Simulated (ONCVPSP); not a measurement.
# Pseudopotential generation, with input and output: Dy

- system: dysprosium (Dy, Z = 66), core [Kr] 4d10, reference valence 4f10 5s2 5p6 5d1 6s1, valence charge 20.
- method: ONCV potential, PBEsol, scalar-relativistic, made with ONCVPSP 4.0.1

### Input file
```
# ATOM AND REFERENCE CONFIGURATION
# atsym  z   nc   nv     iexc    psfile
  Dy 66.00    9    5  -116133      upf
#
#   n    l    f
    1    0    2.00
    2    0    2.00
    2    1    6.00
    3    0    2.00
    3    1    6.00
    3    2   10.00
    4    0    2.00
    4    1    6.00
    4    2   10.00
    4    3   10.00
    5    0    2.00
    5    1    6.00
    5    2    1.00
    6    0    1.00
#
# PSEUDOPOTENTIAL AND OPTIMIZATION
# lmax
    3
#
#   l,   rc,      ep,       ncon, nbas, qcut
    0    2.55    0.00    3    7    4.60
    1    2.50    0.00    4    8    7.00
    2    3.45    0.00    4    8    4.50
    3    0.90    0.00    4    8   19.80
#
# LOCAL POTENTIAL
# lloc, lpopt,  rc(5),   dvloc0
    4    5    0.75   -1.00
#
# VANDERBILT-KLEINMAN-BYLANDER PROJECTORs
# l, nproj, debl
    0    2    2.40
    1    1    2.90
    2    2    2.20
    3    2    3.40
#
# MODEL CORE CHARGE
# icmod, fcfact, rcfact
    0    0.00    0.00
#
# LOG DERIVATIVE ANALYSIS
# epsh1, epsh2, depsh
   -3.00    5.00    0.02
#
# OUTPUT GRID
# rlmax, drl
    6.00    0.01
#
# TEST CONFIGURATIONS
# ncnf
    4
# nvcnf
#   n    l    f
    5
    4    3   10.00
    5    0    2.00
    5    1    6.00
    5    2    0.00
    6    0    2.00
#
    5
    4    3   10.00
    5    0    2.00
    5    1    6.00
    5    2    0.00
    6    0    1.00
#
    5
    4    3   10.00
    5    0    2.00
    5    1    6.00
    5    2    0.00
    6    0    0.00
#
    5
    4    3   10.00
    5    0    2.00
    5    1    6.00
    5    2    0.50
    6    0    1.50
#
```

Command:
```bash
oncvpsp.x < Dy.dat > Dy.out
```

### The program's output (extracts)
```
ONCVPSP  (Optimized Norm-Conservinng Vanderbilt PSeudopotential)
scalar-relativistic version 4.0.1

ONCVPSP  (Optimized Norm-Conservinng Vanderbilt PSeudopotential)
scalar-relativistic version 4.0.1 03/01/2019

While it is not required under the terms of the GNU GPL, it is
suggested that you cite D. R. Hamann, Phys. Rev. B 88, 085117 (2013)
in any publication utilizing these pseudopotentials.

LXC   Exchange
LXC     Perdew, Burke & Ernzerhof SOL (GGA)
LXC   Correlation
LXC     Perdew, Burke & Ernzerhof SOL (GGA)

sratom123: lschfb convergence ERROR n,l,iter=   4   3   4
```

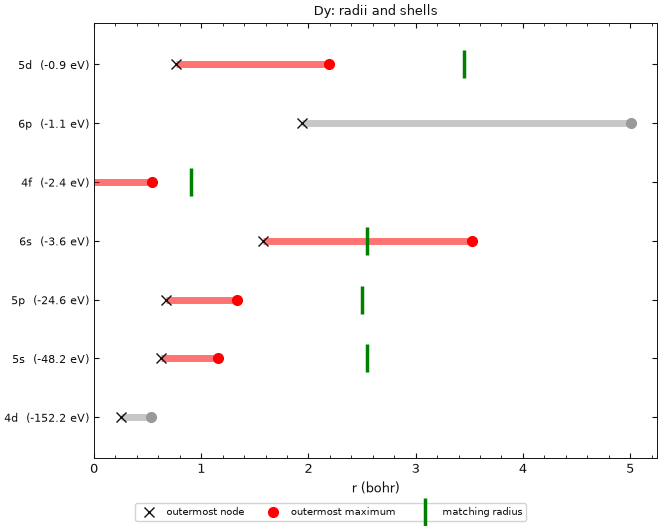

**Figure 1.** Outer shells of the all-electron reference atom: each bar runs from the outermost node (or the nucleus) to the outermost maximum of u(r); the tick is the radius chosen for the pseudo-wave. Shells without a tick have no pseudo-wave of their own. Levels, nodes and maxima are from ld1.x, scalar-relativistic.

- Radii against the shells: 5s: 2.55 bohr, outside the maximum; 5p: 2.50 bohr, outside the maximum; 6s: 2.55 bohr, between node and maximum; 4f: 0.90 bohr, outside the maximum; 5d: 3.45 bohr, outside the maximum.

### Outcome

- outcome: refused by the program
- hardware: 1 CPU thread, shared host

### Diagnosis

The generator stopped with the message “sratom123: lschfb convergence ERROR n,l,iter= 4 3 4”. In words: the all-electron bound-state solver failed for one shell.

The ONCVPSP run behind this lasted 0.12 s of wall time on one thread (processor not recorded).
